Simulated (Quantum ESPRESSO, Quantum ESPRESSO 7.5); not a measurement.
**HfO2, fluorite type, strained in the (001) plane: a series in biaxial strain in the plane**

Wanted: a table for HfO2, fluorite type, strained in the (001) plane against biaxial strain in the plane, and what can be fitted to it.

Main program and level: Quantum ESPRESSO 7.5; plane-wave DFT, PBE, JTH PAW pseudopotentials.

**1. The structure**

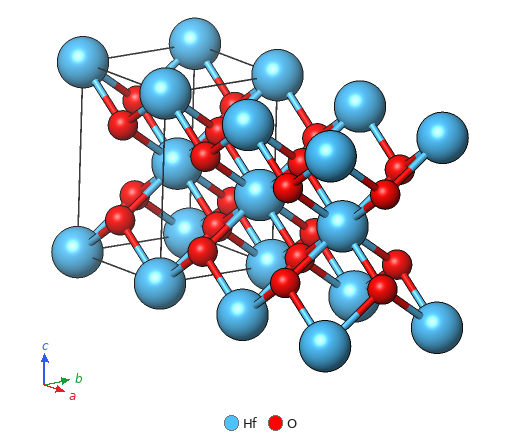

The cell as given, from the side, with the c axis up (hafnium blue, oxygen red). 3×1×1 cells are drawn. Some periodic images of atoms are drawn too.

Set-up: The cubic cell is relaxed first; each member is held at its strain in the plane while the axis along [001] relaxes. pwcond (ikind = 0) gives the complex bands along [001] at three points across. Fixed occupations.

Members -2, -1, 0, 1 and 2 took the same steps and show in the table alone.

**2. Relaxing cell and ions of the reference**

The bulk crystal is relaxed in cell and atoms; the members are built on its lattice constants.

The input, ref.vc.in:

```
&control
  prefix = 'ref.vc'
  outdir = './out'
  pseudo_dir = './pseudo'
  nstep = 40
  forc_conv_thr = 0.001
  calculation = 'vc-relax'
/
&system
  ibrav = 0
  nat = 6
  ntyp = 2
  ecutwfc = 56
  ecutrho = 448
  occupations = 'fixed'
/
&electrons
  conv_thr = 1e-10
  mixing_beta = 0.6
  electron_maxstep = 120
/
&ions
/
&cell
  press_conv_thr = 0.2
/
ATOMIC_SPECIES
  Hf  178.4900  Hf.GGA_PBE-JTH.UPF
  O   15.9990  O.GGA_PBE-JTH.UPF
CELL_PARAMETERS angstrom
  3.58503138061580 0.00000000000000 0.00000000000000
  0.00000000000000 3.58503138061580 0.00000000000000
  0.00000000000000 0.00000000000000 5.07000000000000
ATOMIC_POSITIONS crystal
  Hf  0.000000000000 0.000000000000 0.000000000000
  O   0.500000000000 0.000000000000 0.250000000000
  O   0.000000000000 0.500000000000 0.250000000000
  Hf  0.500000000000 0.500000000000 0.500000000000
  O   0.500000000000 0.000000000000 0.750000000000
  O   0.000000000000 0.500000000000 0.750000000000
K_POINTS automatic
  8 8 6 0 0 0
```

The run is started by

```console
$ OMP_NUM_THREADS=1 mpirun -n 4 pw.x -nk 4 -in ref.vc.in > ref.vc.out
```

Log:

```text
Program PWSCF v.7.5 starts
[citation notice left out]

     Parallel version (MPI & OpenMP), running on       4 processor cores
     Number of MPI processes:                 4
     Threads/MPI process:                     1

     MPI processes distributed on     1 nodes
[...]
Current dimensions of program PWSCF are:
     Max number of different atomic species (ntypx) = 10
     Max number of k-points (npk) =  40000
     Max angular momentum in pseudopotentials (lmaxx) =  4
     file Hf.GGA_PBE-JTH.UPF: wavefunction(s)  5S 5P 6P 5D 0D renormalized
     file O.GGA_PBE-JTH.UPF: wavefunction(s)  0S 2P 0P renormalized
     Found identity + ( -0.5000 -0.5000 -0.5000) symmetry
     This is a supercell, fractional translations are disabled
     Message from routine setup:
     using ibrav=0 with symmetry is DISCOURAGED, use correct ibrav instead

     K-points division:     npool     =       4
     Subspace diagonalization in iterative solution of the eigenvalue problem:
     a serial algorithm will be used

     G-vector sticks info
     --------------------
     sticks:   dense  smooth     PW     G-vecs:    dense   smooth      PW
     Sum        1633     821    241                70353    24777    4129

     Using Slab Decomposition

     bravais-lattice index     =            0
     lattice parameter (alat)  =       6.7747  a.u.
     unit-cell volume          =     439.7344 (a.u.)^3
     number of atoms/cell      =            6
     number of atomic types    =            2
     number of electrons       =        48.00
     number of Kohn-Sham states=           24
     kinetic-energy cutoff     =      56.0000  Ry
     charge density cutoff     =     448.0000  Ry
     scf convergence threshold =      1.0E-10
     mixing beta               =       0.6000
     number of iterations used =            8  plain     mixing
     energy convergence thresh.=      1.0E-04
     force convergence thresh. =      1.0E-03
     press convergence thresh. =      2.0E-01
     Exchange-correlation= SLA PW PBX PBC
                           (   1   4   3   4   0   0   0)
     nstep                     =           40

     celldm(1)=   6.774727  celldm(2)=   0.000000  celldm(3)=   0.000000
     celldm(4)=   0.000000  celldm(5)=   0.000000  celldm(6)=   0.000000

     crystal axes: (cart. coord. in units of alat)
               a(1) = (   1.000000   0.000000   0.000000 )
               a(2) = (   0.000000   1.000000   0.000000 )
               a(3) = (   0.000000   0.000000   1.414214 )

     reciprocal axes: (cart. coord. in units 2 pi/alat)
               b(1) = (  1.000000  0.000000  0.000000 )
               b(2) = (  0.000000  1.000000  0.000000 )
               b(3) = (  0.000000  0.000000  0.707107 )

     PseudoPot. # 1 for Hf read from file:
     ./pseudo/Hf.GGA_PBE-JTH.UPF
     Pseudo is Projector augmented-wave + core cor, Zval = 12.0
     Generated using ATOMPAW code
     Shape of augmentation charge: SINC**2
     Using radial grid of 1119 points,  6 beta functions with:
                l(1) =   0
                l(2) =   0
                l(3) =   1
                l(4) =   1
                l(5) =   2
                l(6) =   2
     Q(r) pseudized with 0 coefficients

     PseudoPot. # 2 for O  read from file:
     ./pseudo/O.GGA_PBE-JTH.UPF
     Pseudo is Projector augmented-wave + core cor, Zval =  6.0
     Generated using ATOMPAW code
     Shape of augmentation charge: SINC**2
     Using radial grid of  943 points,  4 beta functions with:
                l(1) =   0
                l(2) =   0
                l(3) =   1
                l(4) =   1
     Q(r) pseudized with 0 coefficients

     atomic species   valence    mass     pseudopotential
     Hf               12.00   178.49000     Hf( 1.00)
     O                 6.00    15.99900     O ( 1.00)

     16 Sym. Ops., with inversion, found

   Cartesian axes

     site n.     atom                  positions (alat units)
         1        Hf     tau(   1) = (   0.0000000   0.0000000   0.0000000  )
         2        O      tau(   2) = (   0.5000000   0.0000000   0.3535534  )
         3        O      tau(   3) = (   0.0000000   0.5000000   0.3535534  )
         4        Hf     tau(   4) = (   0.5000000   0.5000000   0.7071068  )
         5        O      tau(   5) = (   0.5000000   0.0000000   1.0606602  )
         6        O      tau(   6) = (   0.0000000   0.5000000   1.0606602  )

     number of k points=    60
                       cart. coord. in units 2pi/alat
        k(    1) = (   0.0000000   0.0000000   0.0000000), wk =   0.0052083
        k(    2) = (   0.0000000   0.0000000   0.1178511), wk =   0.0104167
        k(    3) = (   0.0000000   0.0000000   0.2357023), wk =   0.0104167
        k(    4) = (   0.0000000   0.0000000  -0.3535534), wk =   0.0052083
        k(    5) = (   0.0000000   0.1250000   0.0000000), wk =   0.0208333
        k(    6) = (   0.0000000   0.1250000   0.1178511), wk =   0.0416667
        k(    7) = (   0.0000000   0.1250000   0.2357023), wk =   0.0416667
        k(    8) = (   0.0000000   0.1250000  -0.3535534), wk =   0.0208333
        k(    9) = (   0.0000000   0.2500000   0.0000000), wk =   0.0208333
        k(   10) = (   0.0000000   0.2500000   0.1178511), wk =   0.0416667
[...]
k(   60) = (  -0.5000000  -0.5000000  -0.3535534), wk =   0.0052083

     Dense  grid:    70353 G-vectors     FFT dimensions: (  45,  45,  72)

     Smooth grid:    24777 G-vectors     FFT dimensions: (  36,  36,  45)

     Estimated max dynamical RAM per process >     123.67 MB

     Estimated total dynamical RAM >     443.14 MB

     Initial potential from superposition of free atoms

     starting charge      47.9961, renormalised to      48.0000
     Starting wfcs are   68 randomized atomic wfcs
     Checking if some PAW data can be deallocated...

     total cpu time spent up to now is        3.4 secs

     per-process dynamical memory:    70.1 Mb

     Self-consistent Calculation

     iteration #  1     ecut=    56.00 Ry     beta= 0.60
     Davidson diagonalization with overlap
     ethr =  1.00E-02,  avg # of iterations =  1.0

     total cpu time spent up to now is        5.3 secs

     total energy              =   -1559.09921502 Ry
     estimated scf accuracy    <       2.16823619 Ry

     iteration #  2     ecut=    56.00 Ry     beta= 0.60
[...]
total energy              =   -1559.79138412 Ry
     estimated scf accuracy    <       1.45510067 Ry

     iteration #  3     ecut=    56.00 Ry     beta= 0.60
[...]
Exchange-correlation= SLA PW PBX PBC
                           (   1   4   3   4   0   0   0)

     celldm(1)=   6.774727  celldm(2)=   0.000000  celldm(3)=   0.000000
     celldm(4)=   0.000000  celldm(5)=   0.000000  celldm(6)=   0.000000

     crystal axes: (cart. coord. in units of alat)
               a(1) = (   0.999363   0.000000   0.000000 )
               a(2) = (   0.000000   0.999363   0.000000 )
               a(3) = (   0.000000   0.000000   1.413313 )

     reciprocal axes: (cart. coord. in units 2 pi/alat)
               b(1) = (  1.000638  0.000000  0.000000 )
               b(2) = (  0.000000  1.000638  0.000000 )
               b(3) = (  0.000000  0.000000  0.707557 )

     PseudoPot. # 1 for Hf read from file:
     ./pseudo/Hf.GGA_PBE-JTH.UPF
     Pseudo is Projector augmented-wave + core cor, Zval = 12.0
     Generated using ATOMPAW code
     Shape of augmentation charge: SINC**2
     Using radial grid of 1119 points,  6 beta functions with:
                l(1) =   0
                l(2) =   0
                l(3) =   1
                l(4) =   1
                l(5) =   2
                l(6) =   2
     Q(r) pseudized with 0 coefficients

     PseudoPot. # 2 for O  read from file:
     ./pseudo/O.GGA_PBE-JTH.UPF
     Pseudo is Projector augmented-wave + core cor, Zval =  6.0
     Generated using ATOMPAW code
     Shape of augmentation charge: SINC**2
     Using radial grid of  943 points,  4 beta functions with:
                l(1) =   0
                l(2) =   0
                l(3) =   1
                l(4) =   1
     Q(r) pseudized with 0 coefficients

     atomic species   valence    mass     pseudopotential
     Hf               12.00   178.49000     Hf( 1.00)
     O                 6.00    15.99900     O ( 1.00)

     16 Sym. Ops., with inversion, found

   Cartesian axes

     site n.     atom                  positions (alat units)
         1        Hf     tau(   1) = (   0.0000000   0.0000000   0.0000000  )
         2        O      tau(   2) = (   0.4996814   0.0000000   0.3533284  )
         3        O      tau(   3) = (   0.0000000   0.4996814   0.3533284  )
         4        Hf     tau(   4) = (   0.4996814   0.4996814   0.7066566  )
         5        O      tau(   5) = (   0.4996814   0.0000000   1.0599847  )
         6        O      tau(   6) = (   0.0000000   0.4996814   1.0599847  )

     number of k points=    60
                       cart. coord. in units 2pi/alat
        k(    1) = (   0.0000000   0.0000000   0.0000000), wk =   0.0052083
        k(    2) = (   0.0000000   0.0000000   0.1179262), wk =   0.0104167
        k(    3) = (   0.0000000   0.0000000   0.2358524), wk =   0.0104167
        k(    4) = (   0.0000000   0.0000000  -0.3537786), wk =   0.0052083
        k(    5) = (   0.0000000   0.1250797   0.0000000), wk =   0.0208333
        k(    6) = (   0.0000000   0.1250797   0.1179262), wk =   0.0416667
        k(    7) = (   0.0000000   0.1250797   0.2358524), wk =   0.0416667
        k(    8) = (   0.0000000   0.1250797  -0.3537786), wk =   0.0208333
        k(    9) = (   0.0000000   0.2501594   0.0000000), wk =   0.0208333
        k(   10) = (   0.0000000   0.2501594   0.1179262), wk =   0.0416667
[...]
k(   60) = (  -0.5003188  -0.5003188  -0.3537786), wk =   0.0052083

     Dense  grid:    70209 G-vectors     FFT dimensions: (  45,  45,  72)

     Smooth grid:    24777 G-vectors     FFT dimensions: (  36,  36,  45)

     Estimated max dynamical RAM per process >     124.52 MB

     Estimated total dynamical RAM >     446.68 MB

     Initial potential from superposition of free atoms

     starting charge      47.9961, renormalised to      48.0000
     Starting wfcs are   68 randomized atomic wfcs
     Checking if some PAW data can be deallocated...

     total cpu time spent up to now is      107.2 secs

     per-process dynamical memory:    70.8 Mb

     Self-consistent Calculation

     iteration #  1     ecut=    56.00 Ry     beta= 0.60
     Davidson diagonalization with overlap
     ethr =  1.00E-06,  avg # of iterations =  6.8

     total cpu time spent up to now is      112.0 secs

     total energy              =   -1559.13934959 Ry
     estimated scf accuracy    <       2.12537256 Ry

[...]
iteration # 18     ecut=    56.00 Ry     beta= 0.60
[...]
End of self-consistent calculation

          k = 0.0000 0.0000 0.0000 (  3059 PWs)   bands (ev):

   -48.4314 -48.4129 -17.3616 -17.0221 -17.0221 -16.8980 -16.8980 -16.8980
    -5.9997  -4.2655  -3.8397  -2.9710   6.2521   7.3775   7.3775   7.3775
     9.2630   9.2630  11.1983  11.1983  12.1245  12.1245  12.1245  12.7344

          k = 0.0000 0.0000 0.1179 (  3099 PWs)   bands (ev):

   -48.4302 -48.4141 -17.3334 -17.0138 -17.0138 -16.9322 -16.9064 -16.9064
    -5.8720  -4.1936  -4.0102  -3.0778   6.5585   7.4532   7.4532   7.6685
     9.0160   9.0160  11.4137  11.4137  11.4761  12.1390  12.1390  12.2089

          k = 0.0000 0.0000 0.2359 (  3083 PWs)   bands (ev):

   -48.4268 -48.4175 -17.2543 -17.0231 -16.9913 -16.9913 -16.9292 -16.9292
    -5.5149  -4.4497  -3.9890  -3.3506   7.4102   7.6800   7.6800   8.4818
     8.5258   8.5258  10.1085  11.0112  11.7906  11.7906  12.1451  12.1451

          k = 0.0000 0.0000-0.3538 (  3046 PWs)   bands (ev):

   -48.4222 -48.4222 -17.1416 -17.1416 -16.9603 -16.9603 -16.9603 -16.9603
    -5.0020  -5.0020  -3.6863  -3.6863   8.0485   8.0485   8.0485   8.0485
     8.6558   8.6558   9.6649   9.6649  12.0528  12.0528  12.0528  12.0528

          k = 0.0000 0.1251 0.0000 (  3102 PWs)   bands (ev):

   -48.4301 -48.4129 -17.3371 -17.0546 -17.0157 -16.9419 -16.9078 -16.9010
    -5.8580  -4.2360  -3.8683  -3.0891   6.4279   7.4575   7.4909   7.6732
     9.0709   9.2876  11.0055  11.2621  11.7045  11.8183  12.1420  12.6673

          k = 0.0000 0.1251 0.1179 (  3095 PWs)   bands (ev):

   -48.4289 -48.4140 -17.3151 -17.0424 -17.0080 -16.9820 -16.9087 -16.9064
    -5.7412  -4.1818  -4.0142  -3.1811   6.7204   7.5567   7.5697   7.8988
     8.9065   9.0308  11.2400  11.3915  11.4876  11.7810  11.8544  12.1728

[...]
highest occupied level (ev):    12.7344

!    total energy              =   -1560.04824185 Ry
     total all-electron energy =     -1560.048242 Ry
     estimated scf accuracy    <          2.8E-13 Ry

     The total energy is the sum of the following terms:
     one-electron contribution =     -45.33839423 Ry
     hartree contribution      =      52.86926913 Ry
     xc contribution           =     -81.77551782 Ry
     ewald contribution        =    -271.49339182 Ry
     one-center paw contrib.   =   -1214.31020711 Ry

     convergence has been achieved in  18 iterations

     Forces acting on atoms (cartesian axes, Ry/au):

     atom    1 type  1   force =     0.00000000    0.00000000    0.00000000
     atom    2 type  2   force =     0.00000000    0.00000000    0.00000034
     atom    3 type  2   force =     0.00000000    0.00000000    0.00000034
     atom    4 type  1   force =     0.00000000    0.00000000    0.00000000
     atom    5 type  2   force =     0.00000000    0.00000000   -0.00000034
     atom    6 type  2   force =     0.00000000    0.00000000   -0.00000034

     Total force =     0.000001     Total SCF correction =     0.000000

     Computing stress (Cartesian axis) and pressure

          total   stress  (Ry/bohr**3)                   (kbar)     P=       -0.00
  -0.00000001   0.00000000   0.00000000           -0.00        0.00        0.00
   0.00000000  -0.00000001   0.00000000            0.00       -0.00        0.00
   0.00000000   0.00000000  -0.00000002            0.00        0.00       -0.00

[...]
=------------------------------------------------------------------------------=
   JOB DONE.
=------------------------------------------------------------------------------=
```

Run time: 2.6 min. Hardware: 4 MPI ranks of Arm Neoverse V1, shared host; peak memory 0.64 GiB; 11 min of CPU time.

Little changed from the start: no atom moved by 0.005 Å and no cell edge by 0.1 %.

 The last row is no step: it is a fresh SCF in the final cell with a new plane-wave basis, +1 meV from the row before.

This step gave:

* free energy: -21225.5376 eV
* valence top, on the run's zero: 12.73 eV

(Continued in part 2 of 6.)

[Logs are printed without paths, hosts, clocks, repeated set-up lines and the standing remarks that a program may print on its own settings, such as how far it seeks lower states.]

[Hosts, paths, dates, database ids (printed as entryN), source tags and the programs' standing remarks are cut or masked in the printed files.]

[Maps of the electrostatic potential energy from the unnamed code leave out the sawtooth potential of an applied field or a dipole correction, so their vacuum need not be flat; planar profiles and work functions include it.]
